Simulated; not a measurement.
## Electronic structure of CH5Cl3GaN (Ga(NH2Me)Cl3) in real space

Input file:

```
crystal:
  periodic: [false, false, false]
  atoms:
    - symbol: Ga
      position_ang: [-0.239800, -0.391560, -1.688130]
    - symbol: "N"
      position_ang: [-0.244500, -0.412960, 0.578880]
    - symbol: C
      position_ang: [0.432330, 0.715250, 1.226740]
    - symbol: H
      position_ang: [0.185950, -1.292190, 0.867470]
    - symbol: H
      position_ang: [-1.221900, -0.448960, 0.870410]
    - symbol: H
      position_ang: [0.387900, 0.646420, 2.316620]
    - symbol: H
      position_ang: [1.474210, 0.732900, 0.907240]
    - symbol: H
      position_ang: [-0.039100, 1.643050, 0.902910]
    - symbol: Cl
      position_ang: [1.837800, -0.404820, -2.016420]
    - symbol: Cl
      position_ang: [-1.280780, 1.409710, -2.001920]
    - symbol: Cl
      position_ang: [-1.292100, -2.196840, -1.963820]
basis:
  gaussian:
    orbitals: def2-SVP
accuracy: high
output:
  forces: true
  orbitals: {seedname: orbitals}
hamiltonian:
  xc: hf
```

Run with:

```sh
dft run job.yaml --threads 1 --pin off --max-ram 3480MiB --events-out events.jsonl --progress --plain --runs-dir runs
```

Geometry: GFN2-xTB.

Theory: isolated molecule in a Gaussian basis; Hartree-Fock.

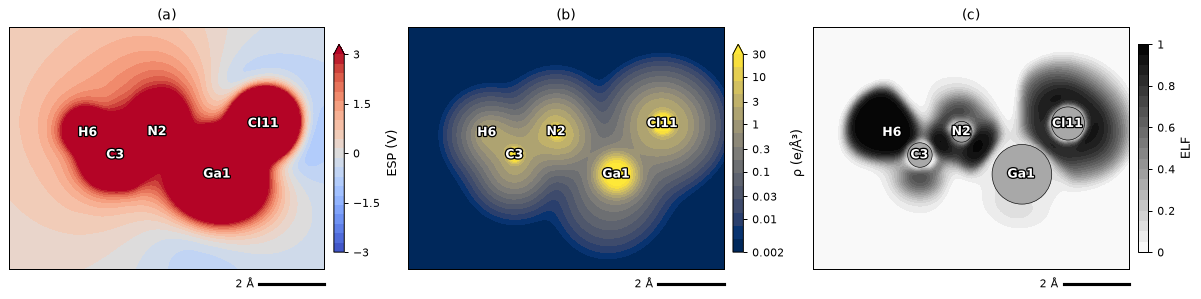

Figure 1. (a) electrostatic potential; (b) electron density; (c) electron localisation function on the plane of atoms N2, C3 and H6. Grey discs cover the atomic cores in the ELF map.

**Read the bonding off the picture.**

The section cuts through Ga, N, C, H and Cl sites.
C–N (1.47 Å): the density is about 1.9 e/Å³ at the midpoint, with its minimum of 1.7 e/Å³ about 0.5 Å from C; the ELF peaks at about 0.95 between the atoms (localised, covalent bonding).
Ga–Cl (2.11 Å): the density is about 0.74 e/Å³ at the midpoint; the ELF peaks at about 0.85 in the valence shell of Cl, 0.8 Å from its nucleus, and is about 0.60 at the midpoint.
Ga–N (2.27 Å): ρ is about 0.36 e/Å³ halfway; the ELF peaks at about 0.95 in the valence shell of N, 0.6 Å from its nucleus, and is about 0.35 at the midpoint.
C–H (1.09 Å): ρ is about 2 e/Å³ halfway; the ELF climbs to about 1 towards the hydrogen, as it does in any bond to H (an ordinary covalent bond to hydrogen).
The ELF also peaks beside Cl11, away from the bonds: lone-pair regions.
In this plane, outside the dense part of the molecule, the potential is most negative (−0.9 V) near Cl11.

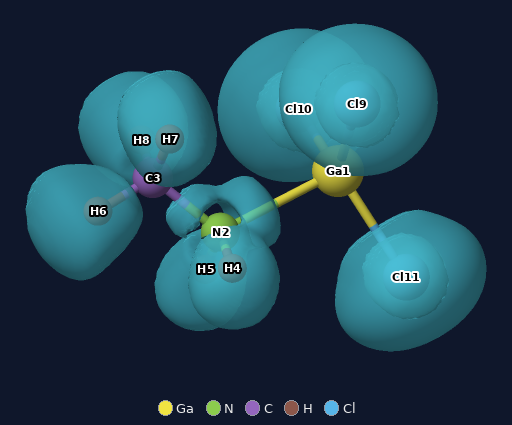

Figure 2. Isosurface of the electron localisation function at 0.75 (cyan), seen at a tilt. Only the valence region is drawn (cores and ρ < 0.01 e/Å³ removed).

**What do the ELF domains correspond to?**

The surface consists of three regions around hydrogen nuclei, three regions wrapped around Cl (the valence shell of each) and one joined region spread over several atoms (H, N), in which their bonds and any lone pairs are merged. Along the contacts the grid gives the following. Ga–Cl (2.10 Å): the ELF peaks at about 0.90 in the valence shell of Cl, 0.8 Å from its nucleus, and is about 0.55 at the midpoint.

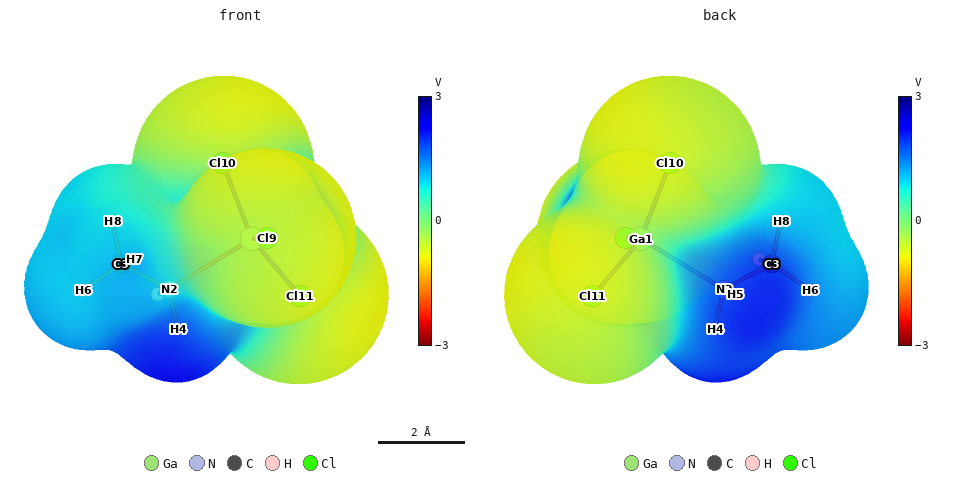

Figure 3. The electrostatic potential painted on the density surface at 0.001 e/bohr³, seen from the front and from behind; the colour scale runs from red (negative) to blue (positive).

**Describe the electrostatic potential map.**

The most negative region (about −0.9 V, or −21 kcal/mol for a unit charge) lies over Cl9, Cl10 and Cl11, the most positive (about +2.3 V, or +53 kcal/mol for a unit charge) over H4 and H5.

Run time: the run behind this (11 atoms in its input) took 18 s on one thread of Intel Xeon at 2.7 GHz. The host was shared, and the program was a development build.
